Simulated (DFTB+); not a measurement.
# C2H8N+ (SMILES C[NH2+]C): DFTB2

Aim: the energy difference between two shapes of C2H8N+ at DFTB2, from 2 runs. 

Program for the calculation: DFTB+ 25.1.

3 further runs of the same task are left out: 3 set aside as unsound or not needed.

**1. The system as given**

The species is C2H8N+ (11 atoms), meant as a singlet with charge +1. SMILES: `C[NH2+]C`. The shape was relaxed beforehand at DFTB2.

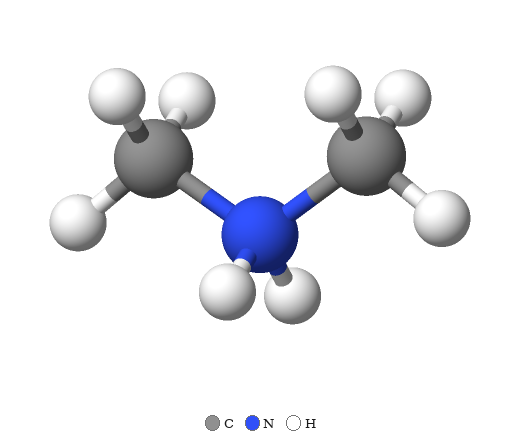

Viewed from a chosen angle; carbon grey, nitrogen blue, hydrogen white.

**2. The harmonic vibrations at DFTB2**

The input, mol.gen:

```
11 C
C N H
   1  1     -0.814843      0.400113     -0.858225
   2  2     -0.354560     -0.316570      0.343966
   3  1      1.088712     -0.155453      0.592570
   4  3     -1.892394      0.238801     -0.981666
   5  3     -0.281182      0.017736     -1.736409
   6  3     -0.612633      1.471569     -0.742870
   7  3     -0.887028      0.023725      1.172878
   8  3     -0.576332     -1.330352      0.246639
   9  3      1.361568     -0.712655      1.496712
  10  3      1.317578      0.907900      0.730906
  11  3      1.651217     -0.544107     -0.264624
```

The input, dftb_in.hsd:

```
Geometry = GenFormat {
  <<< "mol.gen"
}
Driver = SecondDerivatives {
  Delta = 0.001
}
Hamiltonian = DFTB {
  SCC = Yes
  SlaterKosterFiles = Type2FileNames {
    Prefix = "slakos/"
    Separator = ""
    Suffix = ".spl"
    LowerCaseTypeName = Yes
  }
  MaxAngularMomentum {
    C = "p"
    N = "p"
    H = "s"
  }
  Charge = 1
  SCCTolerance = 1e-09
  Filling = Fermi {
    Temperature [K] = 300
  }
}
Options {
  WriteResultsTag = Yes
}
ParserOptions {
  ParserVersion = 14
}
```

Command:

```console
dftb+ > run.log && modes > modes.log
```

The program printed:

```text
|  DFTB+ development version (commit: a23bfb2)

Reading input file 'dftb_in.hsd'
Parser version: 14

--------------------------------------------------------------------------------
Reading SK-files:
./slakos/cc.spl
./slakos/cn.spl
./slakos/ch.spl
./slakos/nn.spl
./slakos/nh.spl
./slakos/hh.spl
Done.

Processed input in HSD format written to 'dftb_pin.hsd'

Starting initialization...
--------------------------------------------------------------------------------
WARNING!
-> Dipole printed for a charged system : origin dependent quantity
OpenMP threads:              1
Chosen random seed:          43085580
Current stacksize:           unlimited
Mode:                        2nd derivatives calculation
Mode:                        Calculated for atoms:
           1           2           3           4           5           6           7           8           9          10          11
Self consistent charges:     Yes
SCC-tolerance:                 0.100000E-08
Max. scc iterations:                    100
Shell resolved Hubbard:      No
Spin polarisation:           No
Nr. of up electrons:            10.000000
Nr. of down electrons:          10.000000
Periodic boundaries:         No
Electronic solver:           Relatively robust
Mixer:                       Broyden mixer
Mixing parameter:                  0.200000
Nr. of chrg. vec. in memory:            100
Max. SCC-cycles:                        100
Electronic temperature:              0.950045E-03 H      0.258520E-01 eV
Initial charges:             Set automatically (system chrg:   0.100E+01)
Included shells:             C:  s, p
                             N:  s, p
                             H:  s
Extra options:
                             Mulliken analysis
Force type                   original

--------------------------------------------------------------------------------

***  Geometry step: 0

[... 48 lines left out ...]
 iSCC Total electronic   Diff electronic      SCC error
[... 63 lines left out ...]
 iSCC Total electronic   Diff electronic      SCC error
[... 63 lines left out ...]
 iSCC Total electronic   Diff electronic      SCC error
[... 63 lines left out ...]
 iSCC Total electronic   Diff electronic      SCC error
[... 63 lines left out ...]
 iSCC Total electronic   Diff electronic      SCC error
[... 69 lines left out ...]
 iSCC Total electronic   Diff electronic      SCC error
[... 65 lines left out ...]
 iSCC Total electronic   Diff electronic      SCC error
[... 67 lines left out ...]
 iSCC Total electronic   Diff electronic      SCC error
[... 63 lines left out ...]
 iSCC Total electronic   Diff electronic      SCC error
[... 65 lines left out ...]
 iSCC Total electronic   Diff electronic      SCC error
[... 69 lines left out ...]
 iSCC Total electronic   Diff electronic      SCC error
[... 69 lines left out ...]
 iSCC Total electronic   Diff electronic      SCC error
[... 69 lines left out ...]
 iSCC Total electronic   Diff electronic      SCC error
[... 71 lines left out ...]
 iSCC Total electronic   Diff electronic      SCC error
[... 49 lines left out ...]
 iSCC Total electronic   Diff electronic      SCC error
[... 15 lines left out ...]
 iSCC Total electronic   Diff electronic      SCC error
[... 17 lines left out ...]
 iSCC Total electronic   Diff electronic      SCC error
[... 17 lines left out ...]
 iSCC Total electronic   Diff electronic      SCC error
[... 15 lines left out ...]
 iSCC Total electronic   Diff electronic      SCC error
[... 17 lines left out ...]
 iSCC Total electronic   Diff electronic      SCC error
[... 8 lines left out ...]
Total Energy:                       -8.5293141811 H         -232.0944 eV
Extrapolated to 0K:                 -8.5293141811 H         -232.0944 eV
Total Mermin free energy:           -8.5293141811 H         -232.0944 eV
Force related energy:               -8.5293141811 H         -232.0944 eV

--------------------------------------------------------------------------------

***  Geometry step: 64

 iSCC Total electronic   Diff electronic      SCC error
    1   -0.87842705E+01    0.00000000E+00    0.85753706E-04
    2   -0.87842705E+01    0.10535586E-03    0.61826716E-04
    3   -0.87842705E+01   -0.13494095E-09    0.24116504E-05
[... 4 lines of this table left out ...]
    8   -0.87842705E+01    0.53290705E-14    0.49544147E-10

Total Energy:                       -8.5293141069 H         -232.0944 eV
Extrapolated to 0K:                 -8.5293141069 H         -232.0944 eV
Total Mermin free energy:           -8.5293141069 H         -232.0944 eV
Force related energy:               -8.5293141069 H         -232.0944 eV

--------------------------------------------------------------------------------

***  Geometry step: 65

 iSCC Total electronic   Diff electronic      SCC error
    1   -0.87844155E+01    0.00000000E+00    0.11572328E-03
    2   -0.87844155E+01   -0.14501886E-03    0.83429980E-04
    3   -0.87844155E+01   -0.25112001E-09    0.30932648E-05
[... 4 lines of this table left out ...]
    8   -0.87844155E+01    0.17763568E-14    0.11147150E-09

Total Energy:                       -8.5293141096 H         -232.0944 eV
Extrapolated to 0K:                 -8.5293141096 H         -232.0944 eV
Total Mermin free energy:           -8.5293141096 H         -232.0944 eV
Force related energy:               -8.5293141096 H         -232.0944 eV

Second derivatives completed
Hessian matrix written to hessian.out
Born charges matrix written to born.out

--------------------------------------------------------------------------------
--------------------------------------------------------------------------------
SCC                                    +       0.30 ( 89.0%)       0.48 ( 93.8%)
Post-SCC processing                    +       0.03 (  8.0%)       0.02 (  4.1%)
--------------------------------------------------------------------------------
Missing                                +       0.01 (  3.0%)       0.01 (  2.1%)
Total                                  =       0.34 (100.0%)       0.51 (100.0%)
--------------------------------------------------------------------------------
```

It wrote modes.log:

```text
|  DFTB+ (MODES 0.03)

Interpreting input file 'modes_in.hsd'
--------------------------------------------------------------------------------
--------------------------------------------------------------------------------

Starting main program

 Vibrational modes
      freq.
Mode  cm-1
    1   -0.00
    2   -0.00
    3   -0.00
    4    0.00
    5    0.00
    6    0.00
    7  194.94
    8  243.69
    9  413.67
   10  851.03
   11  949.94
   12 1037.78
   13 1046.42
   14 1116.79
   15 1234.30
   16 1283.55
   17 1373.37
   18 1391.13
   19 1402.76
   20 1402.86
   21 1410.61
   22 1417.82
   23 1419.30
   24 1448.87
   25 1563.63
   26 2950.56
   27 2950.68
   28 3110.49
   29 3110.56
   30 3111.11
   31 3112.53
   32 3365.17
   33 3477.00
```

Wall time 0.59 s (1 thread of AMD EPYC 7B13 (Zen 3), shared host).

**3. The distorted shape: energy and forces at DFTB2**

The input, geo.xyz:

```xyz
11

C     -1.268861     0.715655    -0.186746
N     -0.791461    -0.005145     1.027354
C      0.667639     0.150555     1.289254
H     -2.338561     0.550255    -0.301146
H     -0.732961     0.329355    -1.051346
H     -1.062561     1.776855    -0.062446
H     -1.315461     0.323555     1.840754
H     -1.012061    -0.998745     0.936254
H      0.929239    -0.405545     2.187654
H      0.883739     1.208455     1.424254
H      1.654600    -0.546600    -0.252300
```

The input, dftb_in.hsd:

```
Geometry = xyzFormat {
  <<< "geo.xyz"
}

Hamiltonian = DFTB {
  SCC = Yes
  SlaterKosterFiles = Type2FileNames {
    Prefix = "slakos/"
    Separator = ""
    Suffix = ".spl"
    LowerCaseTypeName = Yes
  }
  MaxAngularMomentum {
    C = "p"
    N = "p"
    H = "s"
  }
  Charge = 1
  SCCTolerance = 1e-08
  MaxSCCIterations = 300
  Filling = Fermi {
    Temperature [Kelvin] = 300
  }
  SpinPolarisation = Colinear {
    UnpairedElectrons = 0
  }
  SpinConstants {
    ShellResolvedSpin = No
    C = -0.023
    N = -0.026
    H = -0.072
  }
}

Analysis {
  PrintForces = Yes
}

Options {
  WriteResultsTag = Yes
}

InputVersion = 25.1
```

Command:

```console
dftb+ > dftb.out
```

The program printed:

```text
|  DFTB+ development version (commit: a23bfb2)

Reading input file 'dftb_in.hsd'
Parser version: 14

--------------------------------------------------------------------------------
Reading SK-files:
./slakos/cc.spl
./slakos/cn.spl
./slakos/ch.spl
./slakos/nn.spl
./slakos/nh.spl
./slakos/hh.spl
Done.

Processed input in HSD format written to 'dftb_pin.hsd'

Starting initialization...
--------------------------------------------------------------------------------
WARNING!
-> Dipole printed for a charged system : origin dependent quantity
OpenMP threads:              1
Chosen random seed:          43084364
Current stacksize:           unlimited
Mode:                        Static calculation
Self consistent charges:     Yes
SCC-tolerance:                 0.100000E-07
Max. scc iterations:                    300
Shell resolved Hubbard:      No
Spin polarisation:           Yes
Nr. of up electrons:            10.000000
Nr. of down electrons:          10.000000
Periodic boundaries:         No
Electronic solver:           Relatively robust
Mixer:                       Broyden mixer
Mixing parameter:                  0.200000
Nr. of chrg. vec. in memory:            300
Max. SCC-cycles:                        300
Electronic temperature:              0.950045E-03 H      0.258520E-01 eV
[... 1 set-up line as earlier in the session ...]
Included shells:             C:  s, p
                             N:  s, p
                             H:  s
Spin coupling constants:     C   1(s)-1(s):  -0.230000E-01
                             C   1(s)-2(p):  -0.230000E-01
                             C   2(p)-1(s):  -0.230000E-01
                             C   2(p)-2(p):  -0.230000E-01
                             N   1(s)-1(s):  -0.260000E-01
                             N   1(s)-2(p):  -0.260000E-01
                             N   2(p)-1(s):  -0.260000E-01
                             N   2(p)-2(p):  -0.260000E-01
                             H   1(s)-1(s):  -0.720000E-01
Extra options:
                             Mulliken analysis
                             Force calculation
Force type                   original

--------------------------------------------------------------------------------

***  Geometry step: 0

 iSCC Total electronic   Diff electronic      SCC error
    1   -0.86296692E+01    0.00000000E+00    0.63284086E+00
    2   -0.85251628E+01   -0.86296692E+01    0.49121526E+00
    3   -0.86418555E+01    0.10450637E+00    0.19166370E+00
    4   -0.86587332E+01   -0.11669266E+00    0.41955624E-01
    5   -0.86523167E+01   -0.16877721E-01    0.11246494E+00
    6   -0.86597876E+01    0.64164703E-02    0.10092131E-02
    7   -0.86597833E+01   -0.74708825E-02    0.28531980E-02
    8   -0.86597863E+01    0.43155866E-05    0.18957206E-02
    9   -0.86597882E+01   -0.30108948E-05    0.46096951E-03
   10   -0.86597883E+01   -0.19125570E-05    0.57546282E-05
   11   -0.86597883E+01   -0.12075068E-06    0.96662743E-05
   12   -0.86597883E+01    0.19506174E-10    0.43850929E-05
   13   -0.86597883E+01   -0.41929127E-10    0.21509192E-06
   14   -0.86597883E+01   -0.10617285E-10    0.12232185E-07
   15   -0.86597883E+01   -0.33750780E-13    0.53723103E-08

Total Energy:                       -8.3953674896 H         -228.4496 eV
Extrapolated to 0K:                 -8.3953674896 H         -228.4496 eV
Total Mermin free energy:           -8.3953674896 H         -228.4496 eV
Force related energy:               -8.3953674896 H         -228.4496 eV

--------------------------------------------------------------------------------
--------------------------------------------------------------------------------
SCC                                    +       0.01 ( 82.6%)       0.02 ( 85.0%)
--------------------------------------------------------------------------------
Missing                                +       0.00 ( 17.4%)       0.00 ( 15.0%)
Total                                  =       0.01 (100.0%)       0.02 (100.0%)
--------------------------------------------------------------------------------
```

detailed.out:

```text
Fermi distribution function

Calculation with static geometry

********************************************************************************
 iSCC Total electronic   Diff electronic      SCC error
   15   -0.86597883E+01   -0.33750780E-13    0.53723103E-08
********************************************************************************

 Total charge:     1.00000000

 Atomic gross charges (e)
 Atom           Charge
    1      -0.14380414
    2       0.08847142
    3      -0.16810925
    4       0.12198707
    5       0.12342864
    6       0.12387673
    7       0.23588216
    8       0.23186896
    9       0.13602167
   10       0.13587513
   11       0.11450161

Nr. of electrons (up):     10.00000000
Atom populations (up)
 Atom       Population
    1       2.07190207
    2       2.45576429
    3       2.08405462
    4       0.43900647
    5       0.43828568
    6       0.43806164
    7       0.38205892
    8       0.38406552
    9       0.43198917
   10       0.43206244
   11       0.44274919

l-shell populations (up)
 Atom Sh.   l       Population
    1   1   0       0.62967738
    1   2   1       1.44222469
    2   1   0       0.69655455
    2   2   1       1.75920974
    3   1   0       0.66538391
    3   2   1       1.41867071
    4   1   0       0.43900647
    5   1   0       0.43828568
    6   1   0       0.43806164
    7   1   0       0.38205892
    8   1   0       0.38406552
    9   1   0       0.43198917
   10   1   0       0.43206244
   11   1   0       0.44274919

Orbital populations (up)
 Atom Sh.   l   m       Population  Label
    1   1   0   0       0.62967738  s
    1   2   1  -1       0.49423359  p_y
    1   2   1   0       0.44054006  p_z
    1   2   1   1       0.50745103  p_x
    2   1   0   0       0.69655455  s
    2   2   1  -1       0.58606531  p_y
    2   2   1   0       0.58524815  p_z
    2   2   1   1       0.58789628  p_x
    3   1   0   0       0.66538391  s
    3   2   1  -1       0.51276925  p_y
    3   2   1   0       0.49928272  p_z
    3   2   1   1       0.40661873  p_x
    4   1   0   0       0.43900647  s
    5   1   0   0       0.43828568  s
    6   1   0   0       0.43806164  s
    7   1   0   0       0.38205892  s
    8   1   0   0       0.38406552  s
    9   1   0   0       0.43198917  s
   10   1   0   0       0.43206244  s
   11   1   0   0       0.44274919  s

Nr. of electrons (down):     10.00000000
Atom populations (down)
 Atom       Population
    1       2.07190207
    2       2.45576429
    3       2.08405462
    4       0.43900647
    5       0.43828568
    6       0.43806164
    7       0.38205892
    8       0.38406552
    9       0.43198917
   10       0.43206244
   11       0.44274919

l-shell populations (down)
 Atom Sh.   l       Population
    1   1   0       0.62967738
    1   2   1       1.44222469
    2   1   0       0.69655455
    2   2   1       1.75920974
    3   1   0       0.66538391
    3   2   1       1.41867071
    4   1   0       0.43900647
    5   1   0       0.43828568
    6   1   0       0.43806164
    7   1   0       0.38205892
    8   1   0       0.38406552
    9   1   0       0.43198917
   10   1   0       0.43206244
   11   1   0       0.44274919

Orbital populations (down)
 Atom Sh.   l   m       Population  Label
    1   1   0   0       0.62967738  s
    1   2   1  -1       0.49423359  p_y
    1   2   1   0       0.44054006  p_z
    1   2   1   1       0.50745103  p_x
    2   1   0   0       0.69655455  s
    2   2   1  -1       0.58606531  p_y
    2   2   1   0       0.58524815  p_z
    2   2   1   1       0.58789628  p_x
    3   1   0   0       0.66538391  s
    3   2   1  -1       0.51276925  p_y
    3   2   1   0       0.49928272  p_z
    3   2   1   1       0.40661873  p_x
    4   1   0   0       0.43900647  s
    5   1   0   0       0.43828568  s
    6   1   0   0       0.43806164  s
    7   1   0   0       0.38205892  s
    8   1   0   0       0.38406552  s
    9   1   0   0       0.43198917  s
   10   1   0   0       0.43206244  s
   11   1   0   0       0.44274919  s

Spin  up
Fermi level:                        -0.4239536558 H          -11.5364 eV
Band energy:                        -6.8945629623 H         -187.6106 eV
TS:                                  0.0000000000 H            0.0000 eV
Band free energy (E-TS):            -6.8945629623 H         -187.6106 eV
Extrapolated E(0K):                 -6.8945629623 H         -187.6106 eV
Input / Output electrons (up):     10.0000000000     10.0000000000

Spin  down
Fermi level:                        -0.4239536558 H          -11.5364 eV
Band energy:                        -6.8945629623 H         -187.6106 eV
TS:                                  0.0000000000 H            0.0000 eV
Band free energy (E-TS):            -6.8945629623 H         -187.6106 eV
Extrapolated E(0K):                 -6.8945629623 H         -187.6106 eV
Input / Output electrons (down):     10.0000000000     10.0000000000

Energy H0:                          -8.7845555679 H         -239.0399 eV
Energy SCC:                          0.1247672408 H            3.3951 eV
Energy SPIN:                         0.0000000000 H            0.0000 eV
Total Electronic energy:            -8.6597883271 H         -235.6448 eV
Repulsive energy:                    0.2644208374 H            7.1953 eV
Total energy:                       -8.3953674896 H         -228.4496 eV
Extrapolated to 0:                  -8.3953674896 H         -228.4496 eV
Total Mermin free energy:           -8.3953674896 H         -228.4496 eV
Force related energy:               -8.3953674896 H         -228.4496 eV

Non-constrained calculation

SCC converged

Total Forces
    1      0.007662893625     -0.006316370634      0.013182112789
    2      0.022749633880      0.008968061077     -0.020745688436
    3      0.011666600633     -0.024227676918     -0.059383967900
[... 7 lines of this table left out ...]
   11     -0.039769247779      0.028066794988      0.061639022423

Maximal derivative component:        0.616390E-01 au

Warning: dipole moment is not defined absolutely!
Dipole moment:   -1.16442990    0.17083156    1.58786613 au
Dipole moment:   -2.95968582    0.43421055    4.03595345 Debye
```

Wall time 0.08 s (1 thread of AMD EPYC 7B13 (Zen 3), shared host).

**4. What came out**

Level: DFTB2.

| quantity | value |
| --- | --- |
| first shape: total energy | -8.52931 Eh |
| first shape: lowest harmonic wavenumber | 195 cm⁻¹ |
| first shape: highest harmonic wavenumber | 3477 cm⁻¹ |
| first shape: zero-point energy | 277.5 kJ/mol |
| distorted shape: total energy | -8.39537 Eh |
| distorted shape: HOMO energy | -13.37 eV |
| distorted shape: LUMO energy | -9.70 eV |
| distorted shape: HOMO–LUMO gap | 3.67 eV |
| distorted shape: largest force on an atom | 4.039 eV/Å |
| energy change with the atoms displaced | 3.645 eV |

In words: With the atoms displaced the energy rises by 3.64 eV (84 kcal/mol). All 27 modes (first shape) are real, so the shape is a minimum at this level.
